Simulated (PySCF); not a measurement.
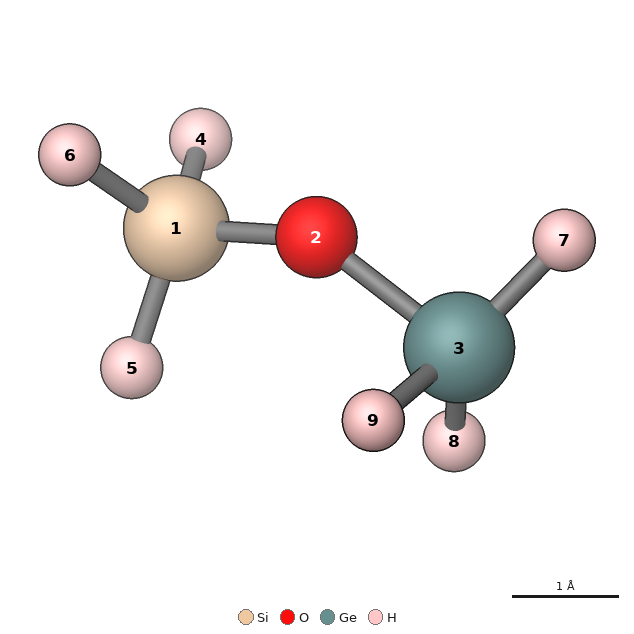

Orthographic view. Distant atoms are faded towards the background colour. Geometry: a frame of a GFN2-xTB molecular-dynamics simulation, not a minimum.

Write a Z-matrix (Å, degrees) in the order of the atom numbers, with these reference atoms: 2 to 1; 3 to 2, 1; 4 to 1, 2, 3; 5 to 1, 2, 3; 6 to 1, 5, 2; 7 to 3, 2, 1; 8 to 3, 7, 2; 9 to 3, 7, 2.

```
Si 
O    1   1.557
Ge   2   1.746   1   142.9
H    1   1.566   2   109.7   3  -101.0
H    1   1.425   2   108.8   3    20.2
H    1   1.499   5   111.1   2  -118.3
H    3   1.433   2    97.8   1   147.6
H    3   1.462   7   122.8   2   107.4
H    3   1.498   7   128.7   2   -96.1
```

The PBE0/pcSseg-1 NMR shielding run behind this (9 atoms in its input) took 17 s of wall time on one thread (processor not recorded).
